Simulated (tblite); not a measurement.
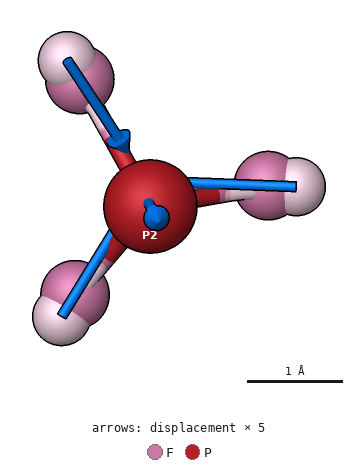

This is a relaxation of PF$_{3}$. The starting structure is drawn faded, the final one solid; blue arrows show the displacements, 5 times their true length. The two geometries are superimposed by the best rigid fit.

A ball-and-stick model, seen at a tilt.

Method: GFN2-xTB geometry optimisation, gas phase in tblite. 

Question: Which element moves most?

Answer: Fluorine: up to 0.30 Å, against 0.21 Å for phosphorus.

Question: What did the optimiser do to the structure, and how much energy did it gain?

Answer: The energy falls by 1.452 eV in 9 geometry steps. The atom that moves furthest after the best rigid fit is an F atom (0.30 Å). Largest moves by element: F 0.30 Å, P 0.21 Å. Some distances before and after: F–P 1.734 → 1.598 Å, F–P 1.702 → 1.598 Å. Bond angles that change, for instance: F–P–F 110.6° → 93.9°, F–P–F 109.4° → 93.9°, F–P–F 108.3° → 94.0°.
